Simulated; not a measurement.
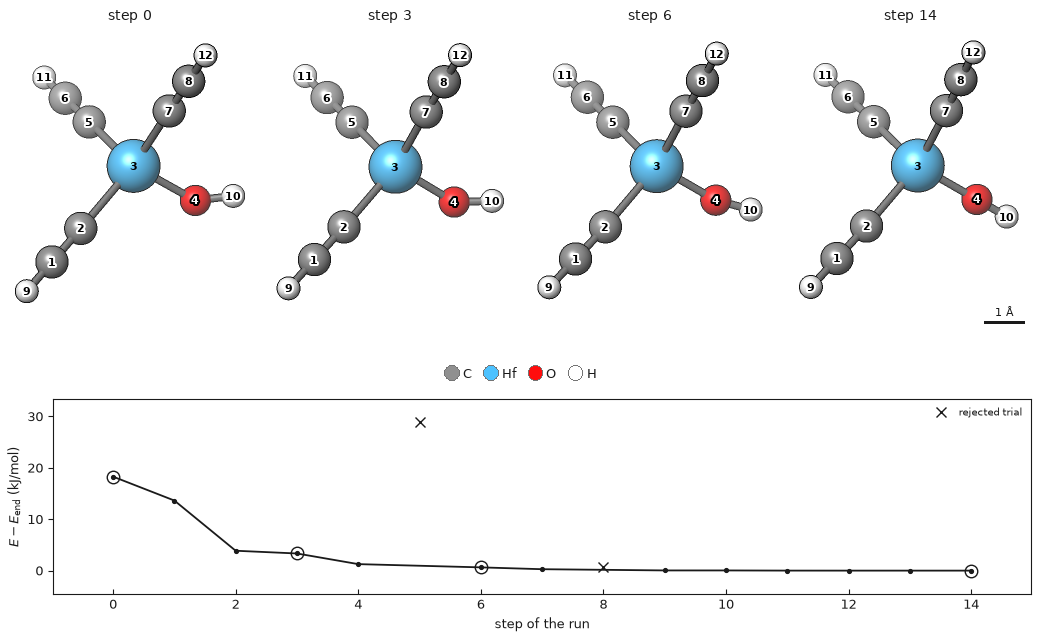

Frames of a relaxation of C6H4HfO, marked on the history of the run. The picture is a ball-and-stick view, seen from a free direction.

The start comes from GFN2-xTB.

These are results of an electronic-structure code, RKS PBE0-D4/def2-TZVP, not measurements. Settings: force threshold 0.005 eV/Å; at most 150 steps.

**What happens along the run?**

Over 12 accepted moves (14 points after the start) the energy falls by 18.3 kJ/mol. Largest force component: 1.4 eV/Å at the start, 0.00036 eV/Å at the end. The line search rejected the trial steps at points 5, 8 of the run, counted from 0. The forces were under the threshold at step 11 (counted from 0), but the run went on from there. H10 moves most after the best rigid fit: 0.64 Å. By element the largest moves are H 0.64 Å, C 0.20 Å, Hf 0.11 Å, O 0.05 Å. Near-neighbour distances that change, for instance: Hf3–O4 1.956 → 1.888 Å, Hf3–C7 2.246 → 2.183 Å, C2–Hf3 2.240 → 2.183 Å, C1–H9 1.057 → 1.067 Å. Bond angles that change, for instance: Hf3–O4–H10 139.8° → 180.0°, O4–Hf3–C7 104.1° → 109.0°, C2–Hf3–C7 112.9° → 109.9°. From step 0 to 3: H10 moves most (0.14 Å), energy −14.9 kJ/mol. From step 3 to 6: H10 moves most (0.27 Å), energy −2.70 kJ/mol. From step 6 to 14: H10 moves most (0.23 Å), energy −0.63 kJ/mol.

Cost: the PBE0-D4/def2-TZVP relaxation behind this (12 atoms in its input) took 1.8 min (wall time) on 4 threads of Arm Neoverse V2. Command: `dft run in.yaml --threads 4 --pin off --events-out ev --progress --plain --max-ram 11315MiB`. The host was shared with other jobs. The program was a development build.
